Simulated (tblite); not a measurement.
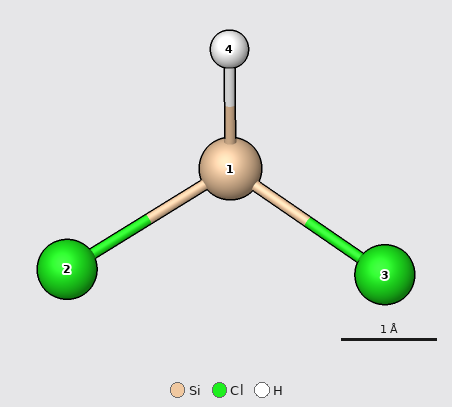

Fig. 1: The structure as given in the input (ball-and-stick view, seen on its broad side; atoms are numbered from 1 in the order of the input).

## Geometry relaxation of SiHCl2

The run: geometry relaxation of SiHCl2, multiplicity 2, SMILES Cl[SiH]Cl. Method and program: GFN2-xTB geometry optimisation, gas phase (tblite 0.8.0).

Input:
```
{"job": {"kind": "relax", "xc": "GFN2-xTB", "basis": "xTB"}, "charge": 0, "multiplicity": 2}
Si     0.019500    -0.001000     0.107400
Cl    -0.993000    -1.665200    -0.533100
Cl     1.937700    -0.044200    -0.587900
H      0.015100     0.071200     1.567300
```

The first line tells a small driver script what to run in tblite; the rest is the geometry in Å.

Run as:
```bash
OMP_NUM_THREADS=1 python <driver script> task.json out
```

The program's output:
```
step      E/eV     max force
  0    -309.36058    0.411
  1    -309.36521    0.300
  2    -309.37018    0.082
  3    -309.37030    0.053
  4    -309.37045    0.039
  5    -309.37061    0.049
  6    -309.37073    0.043
  7    -309.37078    0.019
  8    -309.37080    0.007
```

Trajectory as extended XYZ (Å, eV, eV/Å), 9 frames, from step=0 to step=8:
```
4
Properties=species:S:1:pos:R:3:forces:R:3 step=0 energy=-309.36058
Si    0.0195   -0.0010    0.1074    0.0540  -0.2660  -0.0450
Cl   -0.9930   -1.6652   -0.5331    0.2160   0.3190   0.1430
Cl    1.9377   -0.0442   -0.5879   -0.2750  -0.0120   0.1070
H     0.0151    0.0712    1.5673    0.0060  -0.0410  -0.2040
4
Properties=species:S:1:pos:R:3:forces:R:3 step=1 energy=-309.36521
Si    0.0203   -0.0048    0.1068    0.0360  -0.1740  -0.0230
Cl   -0.9899   -1.6607   -0.5311    0.1620   0.2290   0.1070
Cl    1.9338   -0.0444   -0.5863   -0.2030  -0.0150   0.0800
H     0.0152    0.0706    1.5644    0.0050  -0.0400  -0.1640
4
Properties=species:S:1:pos:R:3:forces:R:3 step=2 energy=-309.37018
Si    0.0222   -0.0140    0.1056   -0.0090   0.0800   0.0170
Cl   -0.9814   -1.6486   -0.5254    0.0030  -0.0310   0.0050
Cl    1.9231   -0.0452   -0.5821    0.0010  -0.0190   0.0040
H     0.0155    0.0686    1.5557    0.0040  -0.0300  -0.0270
4
Properties=species:S:1:pos:R:3:forces:R:3 step=3 energy=-309.37030
Si    0.0220   -0.0126    0.1059   -0.0100   0.0520  -0.0020
Cl   -0.9817   -1.6495   -0.5256    0.0170  -0.0060   0.0140
Cl    1.9235   -0.0454   -0.5822   -0.0110  -0.0180   0.0090
H     0.0155    0.0682    1.5557    0.0040  -0.0280  -0.0200
4
Properties=species:S:1:pos:R:3:forces:R:3 step=4 energy=-309.37045
Si    0.0217   -0.0102    0.1060   -0.0140   0.0200  -0.0300
Cl   -0.9813   -1.6501   -0.5252    0.0260   0.0160   0.0200
Cl    1.9233   -0.0461   -0.5820   -0.0140  -0.0140   0.0090
H     0.0157    0.0672    1.5549    0.0020  -0.0220   0.0010
4
Properties=species:S:1:pos:R:3:forces:R:3 step=5 energy=-309.37061
Si    0.0209   -0.0071    0.1055   -0.0190  -0.0050  -0.0450
Cl   -0.9799   -1.6502   -0.5241    0.0260   0.0270   0.0200
Cl    1.9225   -0.0472   -0.5814   -0.0070  -0.0080   0.0040
H     0.0159    0.0653    1.5538    0.0000  -0.0140   0.0210
4
Properties=species:S:1:pos:R:3:forces:R:3 step=6 energy=-309.37073
Si    0.0200   -0.0043    0.1043   -0.0180  -0.0150  -0.0360
Cl   -0.9781   -1.6496   -0.5227    0.0170   0.0230   0.0140
Cl    1.9214   -0.0485   -0.5807    0.0040  -0.0030  -0.0020
H     0.0162    0.0632    1.5528   -0.0030  -0.0050   0.0250
4
Properties=species:S:1:pos:R:3:forces:R:3 step=7 energy=-309.37078
Si    0.0192   -0.0031    0.1032   -0.0100  -0.0090  -0.0130
Cl   -0.9769   -1.6490   -0.5217    0.0050   0.0100   0.0060
Cl    1.9209   -0.0492   -0.5803    0.0080   0.0000  -0.0050
H     0.0162    0.0621    1.5526   -0.0040  -0.0010   0.0120
4
Properties=species:S:1:pos:R:3:forces:R:3 step=8 energy=-309.37080
Si    0.0189   -0.0031    0.1028   -0.0030  -0.0020   0.0000
Cl   -0.9767   -1.6487   -0.5215    0.0010   0.0020   0.0020
Cl    1.9210   -0.0493   -0.5804    0.0060   0.0000  -0.0040
H     0.0162    0.0619    1.5528   -0.0040  -0.0010   0.0020
```

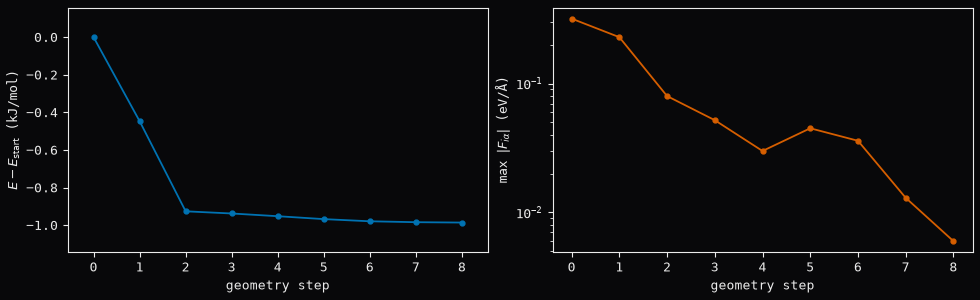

Fig. 2: Progress of the relaxation, step by step (steps are counted from 0).

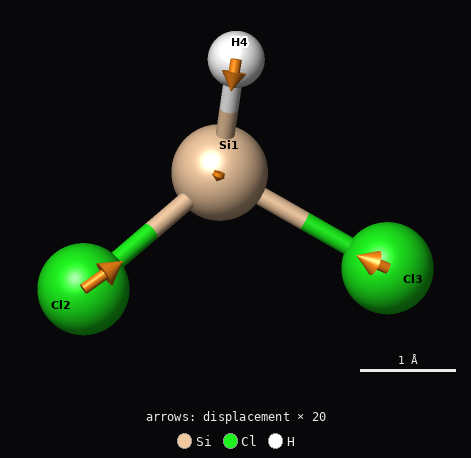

Fig. 3: The starting structure with the displacements as orange arrows, magnified 20 times (ball-and-stick view, seen at a tilt). The two geometries are laid on each other by the best rigid fit. The energy falls by 0.99 kJ/mol in 8 geometry steps. The largest force component goes from 0.32 to 0.006 eV/Å. The atom that moves furthest after the best rigid fit is Cl2 (0.026 Å). Largest moves by element: Cl 0.026 Å, H 0.017 Å, Si 0.005 Å. Among the contacts that change: Si1–Cl2 2.051 → 2.022 Å, Si1–Cl3 2.041 → 2.022 Å, Si1–H4 1.462 → 1.451 Å. (Atoms are counted from 1 in the order of the input.)

Results in brief:

- outcome: converged
- total energy: −309.3708 eV
- hardware: 1 CPU thread, shared host
- peak memory: 0.45 GiB

Cost: the GFN2-xTB geometry optimisation behind this (4 atoms in its input) took 0.03 s of wall time on one thread of Arm Neoverse V2. The machine was shared with other jobs.
